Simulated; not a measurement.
## Molecular dynamics, with input and output: TiSi$_{16}$ (part 4 of 4)

TiSi$_{16}$ (defect cell, 17 atoms in the cell); DFT PBE-D3(BJ), scalar-relativistic, plane waves, PAW, PAW set soft_1, no spin polarisation; cutoff 420 eV, 2×2×2 k-mesh, Fermi–Dirac smearing of 0.05 eV. It belongs to a series of runs on one base structure; here: dynamics from the start.

Geometry of the input (Å; fractional positions):
```
0.0000  5.4300  5.4300
5.4300  0.0000  5.4300
5.4300  5.4300  0.0000
Si 0.0040  0.0039  0.0041
Si 0.1250  0.1251  0.1250
Si 0.0040  0.0039  0.4880
Si 0.1284  0.1281  0.6217
Si 0.0040  0.4880  0.0040
Si 0.1284  0.6215  0.1287
Si -0.0045  0.5011  0.5016
Si 0.1284  0.6214  0.6213
Si 0.4880  0.0039  0.0040
Si 0.6216  0.1281  0.1287
Si 0.5014  -0.0048  0.5016
Si 0.6215  0.1281  0.6215
Si 0.5014  0.5011  -0.0042
Si 0.6213  0.6213  0.1286
Si 0.5013  0.5011  0.5015
Si 0.6249  0.6245  0.6251
Ti 0.8749  0.8748  0.8751
```

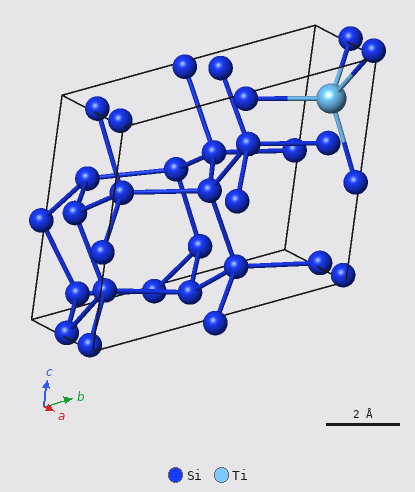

*The geometry at step 89 of the log (ball-and-stick view of the cell of the calculation, seen slightly off an axis).*

**Trajectory as extended XYZ, continued**
```
17
Lattice="0.0000 5.4300 5.4300 5.4300 0.0000 5.4300 5.4300 5.4300 0.0000" Properties=species:S:1:pos:R:3:forces:R:3 step=68 time_fs=204.0 energy=-12674.86209 temperature=600.7
Si   -0.0380   -0.0683    0.0757    1.8938   2.0840   0.0770
Si    1.3259    1.4073    1.4010   -0.4720  -0.4790  -1.0182
Si    2.5626    2.5673   -0.1362   -0.2566  -0.0162   0.0920
Si    4.0810    3.9250    1.1681   -0.6639  -0.6372   2.6689
Si    2.3911   -0.0820    2.6925    1.3050  -0.5840   0.1101
Si    3.9122    1.2528    4.0296    0.5955  -0.0615  -0.3537
Si    5.3957    2.5922    2.7547    0.1398   0.5442  -0.4441
Si    6.5341    4.1609    4.2263    0.2163  -0.9442  -0.6802
Si    0.2367    2.7477    2.8155    0.0167   0.7716   0.1335
Si    1.6641    4.3120    4.1530   -1.1332  -0.2114  -0.3544
Si    2.8551    5.5493    2.5390    0.3226  -1.3748  -0.1425
Si    4.1303    6.8095    3.9646    0.4524  -0.3532   0.7228
Si    2.7863    2.7120    5.3999    0.4936   0.7251  -0.5378
Si    4.1242    3.9788    6.8110    0.0402   0.7611   0.5707
Si    5.3876    5.5953    5.5965   -0.6947  -0.2419  -0.2756
Si    6.9482    6.8790    6.7077   -1.5690   0.0371   1.2383
Ti    9.4948    9.4801    9.5448   -0.6864  -0.0197  -1.8067
17
Lattice="0.0000 5.4300 5.4300 5.4300 0.0000 5.4300 5.4300 5.4300 0.0000" Properties=species:S:1:pos:R:3:forces:R:3 step=72 time_fs=216.0 energy=-12675.02213 temperature=676.2
Si   -0.0152   -0.0710    0.0374    1.4512   1.2776   0.0437
Si    1.2334    1.3852    1.3968    0.3509  -1.0164  -0.5638
Si    2.4825    2.5598   -0.1167    0.3151   0.1995  -0.1241
Si    4.0883    3.8973    1.2112   -0.7188  -0.2581   1.3522
Si    2.4359   -0.1145    2.6923    0.4069  -0.0554  -0.0617
Si    3.9717    1.2515    4.0192    0.3064  -0.1873  -0.5027
Si    5.3466    2.6364    2.7537    0.9051   0.1317  -0.3518
Si    6.4675    4.1426    4.2532    0.1679  -0.1233  -0.3295
Si    0.2796    2.7765    2.8390   -0.5151   0.2614   0.0795
Si    1.6830    4.2356    4.0575   -1.1448   0.8498  -0.2948
Si    2.9235    5.5385    2.5303   -0.1173  -1.2944  -0.1401
Si    4.1401    6.7792    3.9856    0.2126   0.4714   0.8182
Si    2.8815    2.7900    5.2872   -0.3392  -0.7101   1.3715
Si    4.1823    3.9743    6.8180   -0.4474   0.3524   0.5306
Si    5.2796    5.6462    5.6890    0.8290  -0.1586  -0.6304
Si    6.9727    6.8992    6.7760   -1.0193   0.8836  -0.1535
Ti    9.4621    9.4872    9.5268   -0.6434  -0.6238  -1.0430
17
Lattice="0.0000 5.4300 5.4300 5.4300 0.0000 5.4300 5.4300 5.4300 0.0000" Properties=species:S:1:pos:R:3:forces:R:3 step=76 time_fs=228.0 energy=-12674.68947 temperature=516.1
Si    0.0731   -0.0168   -0.0028   -0.5440  -1.0127  -0.8655
Si    1.1589    1.3199    1.3691    1.3225   0.0110   0.9016
Si    2.4166    2.5617   -0.1016    0.5717   0.3013   0.0929
Si    4.0610    3.8575    1.3161   -0.4039   0.2845  -1.2648
Si    2.4997   -0.1494    2.6886   -0.7447   0.5824  -0.3733
Si    4.0466    1.2427    3.9858    0.0494   0.0988  -0.2030
Si    5.3407    2.6860    2.7379    1.2202  -0.4882   0.3229
Si    6.4105    4.1172    4.2637    0.4145   0.4789   0.0081
Si    0.2976    2.8142    2.8626   -0.8832  -1.1076  -0.7923
Si    1.6506    4.1988    3.9520    0.0106   1.2922   0.7796
Si    2.9848    5.4706    2.5166   -0.8424   0.4155   0.3082
Si    4.1586    6.7690    4.0431   -0.4253   0.5604  -0.0080
Si    2.9614    2.8386    5.2347   -0.8000  -0.8665   1.5424
Si    4.2193    3.9870    6.8495   -0.6812  -0.0948   0.0361
Si    5.2099    5.6891    5.7523    1.7118  -0.1156  -0.5127
Si    6.9487    6.9572    6.8404    0.0253   0.3440  -0.7400
Ti    9.4122    9.4774    9.4809   -0.0014  -0.6838   0.7679
17
Lattice="0.0000 5.4300 5.4300 5.4300 0.0000 5.4300 5.4300 5.4300 0.0000" Properties=species:S:1:pos:R:3:forces:R:3 step=80 time_fs=240.0 energy=-12674.30820 temperature=334.5
Si    0.1401   -0.0051   -0.0825   -1.2302  -1.4984  -0.8755
Si    1.1464    1.2529    1.3809    1.3942   0.5644   1.0513
Si    2.3775    2.5774   -0.0816    0.4282   0.1037   0.3843
Si    4.0147    3.8275    1.3651    0.0824  -0.0092  -2.2525
Si    2.5302   -0.1573    2.6681   -1.0286   0.7230  -0.2435
Si    4.1230    1.2382    3.9426   -0.4117   0.2676   0.1887
Si    5.3911    2.7147    2.7354    0.5764  -0.3670   0.4036
Si    6.3744    4.1145    4.2744    0.7677   0.8102   0.2673
Si    0.2738    2.8019    2.8507   -0.7355  -1.3462  -0.8351
Si    1.6165    4.2210    3.8836    0.6650   0.4818   1.5054
Si    3.0061    5.4227    2.5177   -1.1291   1.9391   0.5866
Si    4.1573    6.7852    4.1014   -0.7629   0.2655  -0.5693
Si    3.0018    2.8454    5.2546   -1.1641  -0.6478   0.6807
Si    4.2244    3.9974    6.8823   -0.5064   0.0129  -0.5209
Si    5.2210    5.7248    5.7905    1.6068  -0.3926  -0.3392
Si    6.9262    7.0313    6.8690    1.0961  -0.4898  -1.0213
Ti    9.3614    9.4485    9.4548    0.3517  -0.4172   1.5894
17
Lattice="0.0000 5.4300 5.4300 5.4300 0.0000 5.4300 5.4300 5.4300 0.0000" Properties=species:S:1:pos:R:3:forces:R:3 step=85 time_fs=255.0 energy=-12674.79265 temperature=565.0
Si    0.1471   -0.0756   -0.2210   -0.6869   0.3728   1.4833
Si    1.2119    1.2003    1.4461   -0.4107   0.1575  -1.3029
Si    2.3553    2.6017   -0.0313   -0.0423  -0.2756   0.3100
Si    3.9641    3.7958    1.2893    0.5642   0.5994  -0.3947
Si    2.5104   -0.1264    2.6359    0.4743  -0.3491   1.0445
Si    4.1861    1.2500    3.9017   -1.0288   0.2112   0.3654
Si    5.4866    2.7311    2.7534   -0.5192   0.3248  -0.3467
Si    6.3838    4.1648    4.3044    1.0423   0.5220   0.0767
Si    0.1997    2.7078    2.7875   -0.0075   0.1859   0.1920
Si    1.6131    4.2671    3.8923    0.3369  -1.5309   0.5743
Si    2.9635    5.4842    2.5491   -0.2200   0.9970  -0.4184
Si    4.1069    6.8197    4.1419   -0.3848  -0.3685  -0.0148
Si    2.9759    2.8106    5.3212   -0.6415  -0.2186  -0.5225
Si    4.1971    4.0142    6.8886   -0.1764   0.3411  -0.5672
Si    5.3372    5.7423    5.8111    0.3388  -0.4857  -0.6259
Si    6.9718    7.0900    6.8383    1.0420  -0.8167  -0.4073
Ti    9.3110    9.3986    9.4805    0.3197   0.3334   0.5542
17
Lattice="0.0000 5.4300 5.4300 5.4300 0.0000 5.4300 5.4300 5.4300 0.0000" Properties=species:S:1:pos:R:3:forces:R:3 step=89 time_fs=267.0 energy=-12674.64757 temperature=496.7
Si    0.1122   -0.1226   -0.2645   -0.2636   1.0214   1.9814
Si    1.2514    1.1691    1.4416   -1.2721   0.0207  -1.5900
Si    2.3376    2.6087    0.0251   -0.2442  -0.2431  -0.1866
Si    3.9538    3.8004    1.1984    0.8803   1.1934   1.3016
Si    2.5113   -0.1135    2.6593    1.0053  -0.5059   1.1878
Si    4.1838    1.2717    3.8882   -0.8822   0.1978   0.3257
Si    5.5405    2.7582    2.7530   -0.6333   0.4002  -0.6021
Si    6.4470    4.2330    4.3321    0.8631  -0.4280  -0.5599
Si    0.1354    2.6343    2.7418    0.0577   0.9105   0.5214
Si    1.6308    4.2326    3.9350    0.0531  -1.5314  -0.4318
Si    2.9123    5.5908    2.5593    0.4079  -0.8949  -0.3413
Si    4.0442    6.8303    4.1700    0.2279  -0.6078   0.3839
Si    2.9205    2.7708    5.3497    0.7196   0.5699  -1.4197
Si    4.1644    4.0439    6.8624    0.1428   0.1939  -0.2860
Si    5.4540    5.7304    5.7956   -0.8361  -0.2067  -0.5239
Si    7.0614    7.0936    6.7907   -0.7118  -0.5908   0.8090
Ti    9.2817    9.3669    9.5219    0.4855   0.5009  -0.5693
17
Lattice="0.0000 5.4300 5.4300 5.4300 0.0000 5.4300 5.4300 5.4300 0.0000" Properties=species:S:1:pos:R:3:forces:R:3 step=93 time_fs=279.0 energy=-12674.63645 temperature=491.1
Si    0.0654   -0.1238   -0.2169    0.3089   0.5143   0.7294
Si    1.2330    1.1362    1.3675   -0.8951  -0.5234   0.2334
Si    2.3112    2.6060    0.0729    0.3318   0.2992  -0.5270
Si    3.9838    3.8607    1.1673    0.4581   0.9655   1.8736
Si    2.5553   -0.1190    2.7333    0.0502   0.7795  -0.5188
Si    4.1406    1.3034    3.8904   -0.0602   0.1957   0.1557
Si    5.5635    2.8038    2.7250   -0.5835   0.1549  -0.3245
Si    6.5512    4.2806    4.3338    0.2308  -1.2303  -0.7926
Si    0.0743    2.6024    2.7200    0.1603   0.7529   0.3447
Si    1.6474    4.1283    3.9581   -0.9962  -0.0852  -1.0421
Si    2.8809    5.6548    2.5563    0.8543  -2.3224   0.5704
Si    3.9918    6.8125    4.2151    0.5875  -0.4471   0.3093
Si    2.8973    2.7558    5.3141    1.3120   0.5827  -0.8217
Si    4.1385    4.0828    6.8219    0.3985  -0.0853  -0.0469
Si    5.5319    5.7085    5.7555   -1.3782   0.0947  -0.1399
Si    7.1184    7.0703    6.7773   -1.8463   0.1655   0.7239
Ti    9.2675    9.3485    9.5491    1.0670   0.1888  -0.7269
17
Lattice="0.0000 5.4300 5.4300 5.4300 0.0000 5.4300 5.4300 5.4300 0.0000" Properties=species:S:1:pos:R:3:forces:R:3 step=97 time_fs=291.0 energy=-12674.81733 temperature=578.3
Si    0.0295   -0.1017   -0.1364   -0.0367  -0.5158  -1.2577
Si    1.1737    1.0847    1.3040    0.2904   0.4705   1.9128
Si    2.3010    2.6156    0.0981    0.8634   0.3017  -0.0473
Si    4.0344    3.9665    1.2242   -0.4366   0.1506   1.2381
Si    2.6039   -0.0895    2.7837   -0.4828   1.2945  -1.7913
Si    4.0952    1.3435    3.8995    0.9615  -0.0934  -0.2192
Si    5.5584    2.8569    2.6822   -0.3609  -0.1736   0.2647
Si    6.6647    4.2717    4.2993   -0.8466  -1.0056  -0.3573
Si    0.0215    2.6058    2.7140    0.3330   0.0964  -0.1096
Si    1.6169    4.0181    3.9316   -1.4844   0.9724  -1.0878
Si    2.8874    5.6120    2.5780    0.2494  -1.7525   0.7559
Si    3.9666    6.7732    4.2743    0.4923  -0.1049  -0.0933
Si    2.9327    2.7671    5.2435    0.3249   0.0774   1.0358
Si    4.1313    4.1182    6.7791    0.3981  -0.1934   0.1928
Si    5.5460    5.6891    5.7066   -0.8538  -0.0848  -0.1093
Si    7.0928    7.0532    6.7971   -0.9205   0.4557  -0.0365
Ti    9.2841    9.3361    9.5566    1.5092   0.1048  -0.2908
17
Lattice="0.0000 5.4300 5.4300 5.4300 0.0000 5.4300 5.4300 5.4300 0.0000" Properties=species:S:1:pos:R:3:forces:R:3 step=102 time_fs=306.0 energy=-12675.01143 temperature=671.3
Si   -0.0154   -0.1055   -0.1183    0.3767  -0.2011  -1.2089
Si    1.1198    1.0573    1.3466    0.5483   1.1983   0.9791
Si    2.3454    2.6437    0.1307    0.8033  -0.1877   0.6373
Si    4.0706    4.1010    1.3671   -0.3899  -1.2238  -0.8801
Si    2.6376    0.0244    2.7346    0.1094  -0.0850  -0.8020
Si    4.1047    1.3860    3.8939    1.1841  -0.2289  -0.4331
Si    5.5299    2.9083    2.6502    0.1333  -0.6924   0.8296
Si    6.7482    4.1982    4.2312   -1.1624   0.0347  -0.1086
Si   -0.0239    2.6131    2.6968    0.0133  -0.6485  -0.5463
Si    1.4898    3.9403    3.8350   -0.0664   0.6688   0.3641
Si    2.8983    5.4592    2.6572   -1.6967   1.1742   0.8556
Si    3.9650    6.7189    4.3378   -0.1046   0.3453  -0.7448
Si    2.9874    2.7929    5.2225   -1.4302   0.2664   1.2536
Si    4.1473    4.1496    6.7399    0.0457  -0.1434   0.4328
Si    5.5143    5.6576    5.6391    0.6044  -0.3177   0.0454
Si    7.0070    7.0540    6.8208    0.6435  -0.4171  -0.3026
Ti    9.3606    9.3273    9.5529    0.3882   0.4579  -0.3709
17
Lattice="0.0000 5.4300 5.4300 5.4300 0.0000 5.4300 5.4300 5.4300 0.0000" Properties=species:S:1:pos:R:3:forces:R:3 step=106 time_fs=318.0 energy=-12674.90617 temperature=621.9
Si   -0.0315   -0.1199   -0.1682    1.3639   0.9941   0.6173
Si    1.1051    1.0969    1.4359   -0.1770   0.4433  -1.3831
Si    2.4252    2.6593    0.1878    0.4754  -0.1444   0.5421
Si    4.0763    4.1506    1.4451   -0.2820  -1.1762  -1.6183
Si    2.6695    0.1172    2.6474    0.9925  -1.2871   0.6491
Si    4.1736    1.4090    3.8690    0.0690   0.1080   0.2704
Si    5.5122    2.9135    2.6652    0.4236  -0.9519   0.2566
Si    6.7547    4.1363    4.1712   -0.1628   0.6130   0.2647
Si   -0.0596    2.5881    2.6566   -0.7046  -0.5424  -0.2116
Si    1.3761    3.9169    3.7708    0.7722   0.1927   1.3811
Si    2.8266    5.3843    2.7641   -1.6142   2.0620   0.1910
Si    3.9615    6.6927    4.3517   -0.3143   0.5713  -0.6956
Si    2.9634    2.8241    5.2722   -1.3842  -0.3291   0.1234
Si    4.1641    4.1668    6.7313   -0.2517  -0.0151   0.4363
Si    5.5143    5.6163    5.5865    1.1018  -0.2256   0.1109
Si    6.9649    7.0369    6.8246    0.7806  -0.6440  -0.2131
Ti    9.4365    9.3333    9.5377   -1.0882   0.3314  -0.7213
17
Lattice="0.0000 5.4300 5.4300 5.4300 0.0000 5.4300 5.4300 5.4300 0.0000" Properties=species:S:1:pos:R:3:forces:R:3 step=110 time_fs=330.0 energy=-12675.02840 temperature=680.5
Si    0.0139   -0.0905   -0.1934    0.9422   0.9034   1.1242
Si    1.0893    1.1571    1.4649    0.7306  -0.4846  -1.8958
Si    2.5281    2.6679    0.2699    0.0035  -0.0465  -0.0155
Si    4.0658    4.1459    1.4505   -0.5902  -0.1607  -0.6036
Si    2.7444    0.1526    2.5868    0.5266  -1.0261   0.8885
Si    4.2456    1.4344    3.8580   -1.1622  -0.1499   1.1305
Si    5.5145    2.8748    2.6903    0.4837  -0.4553  -0.9114
Si    6.7537    4.1024    4.1244    0.9792   0.6057   0.6254
Si   -0.1287    2.5393    2.6082   -1.0585   0.1881   0.5638
Si    1.2963    3.9015    3.7709    0.6152  -0.5196   1.4475
Si    2.6819    5.4053    2.8759    0.0492   1.3388  -1.3977
Si    3.9451    6.6931    4.3338    0.0904   0.4263  -0.0372
Si    2.8746    2.8408    5.3301   -0.4043  -0.5829  -0.5666
Si    4.1694    4.1825    6.7421   -0.3338  -0.0596  -0.0668
Si    5.5637    5.5648    5.5384    0.3863   0.0865  -0.0050
Si    6.9592    6.9894    6.8190    0.3431  -0.4935   0.1013
Ti    9.4833    9.3495    9.5032   -1.6012   0.4301  -0.3816
```

**Summary**

- outcome: finished
- mean temperature over the second half: 599 K
- trajectory: 110 steps, 330 fs
- ensemble: nve
- temperature in the input: 1200.0 K
- time step: 3.0 fs
- electrons treated: 76
- potential energy (free energy of the electrons) (last step): −12675.0284 eV
- Fermi energy (last step): 7.561 eV
- largest force (length of the vector) (last step): 2.089 eV/Å
- wall time: 18 min
- peak memory: 0.66 GiB

**Notes**

The input asks for low accuracy. The k-point mesh may be coarse for a cell of this size, so the results may not be converged. So short a trajectory is not equilibrated.

Hardware used: one thread of Intel Xeon at 2.5 GHz (Skylake/Cascade Lake). The host was shared with other jobs. The program was a development build.
